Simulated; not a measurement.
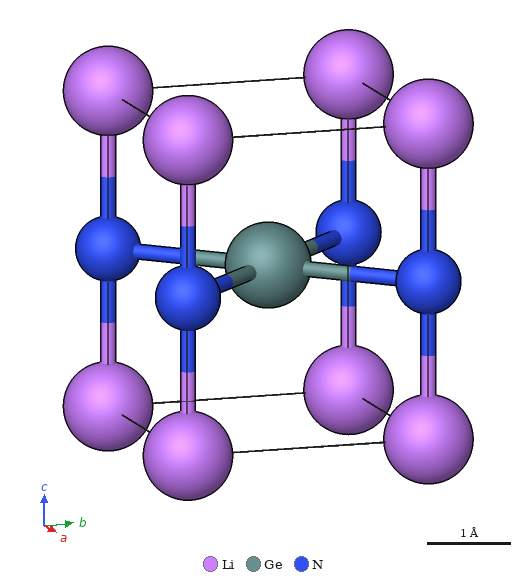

Structure drawing (ball-and-stick), viewed slightly off an axis. The parallelepiped is the conventional unit cell. Cell: a = 3.09 Å, b = 3.09 Å, c = 3.93 Å, α = 90.00°, β = 90.00°, γ = 90.00°.

The structure was taken from a random cell made by a generator, so it need not be a real form of the compound. Earlier steps of the study may have refined or changed the cell and positions. The program was used for an electronic-structure calculation on it.

Q: Explain the picture.

A: The compound is LiGeN. Space group: P4/mmm (No. 123). Lattice: primitive tetragonal. Content of the cell: 1 Li, 1 Ge, 1 N (Z = 1). The coordination shell of Li holds two N in a linear arrangement at about 2.0 Å. Ge bonds to four N in a square planar arrangement at about 2.2 Å. Each N has four Ge and two Li in a distorted octahedral arrangement (about 2.2 Å to Ge, 2.0 Å to Li). With all bonds counted the structure is a three-dimensional framework. Leaving out the bonds to Li, what remains is GeN layers parallel to (001).

Calculation details: DFT PBE, scalar-relativistic, plane waves, PAW; cutoff 420 eV, a 16×16×12 sampling of the Brillouin zone, Gaussian smearing of 0.1 eV, no spin polarisation.

Q: Classify it as metallic or gapped, with the value.

A: A metal: bands cross the Fermi level.

Q: How charged are the atoms, by the Bader scheme?

A: Li +0.86 e; Ge +0.67 e; N -1.53 e.

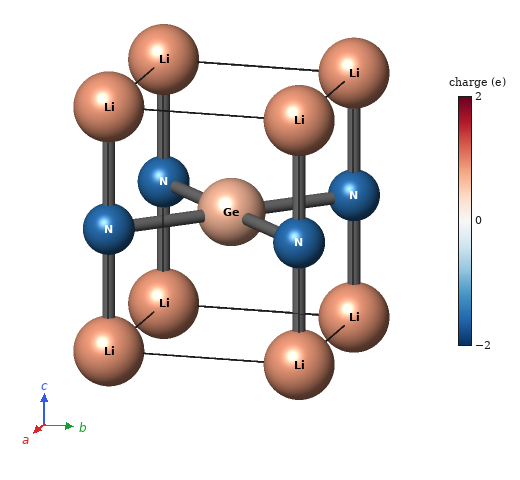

The atoms coloured by those charges. The run's cell of 3 atoms is drawn.

Q: Is this the optimised geometry for these settings?

A: Yes. All forces vanish to within 0.01 eV/Å. The pressure is 0.0 GPa, close to zero.

Timing: the PBE single point behind this (3 atoms in its input) took 48 s on one thread of Arm Neoverse V1, with a peak memory of 0.49 GiB. The command was `dft run input.yaml --threads 1 --pin off --max-ram 2560MiB --backend cpu --events-out ev --progress --plain --runs-dir out`. The host was shared, so the time is rough. The program was a development build.
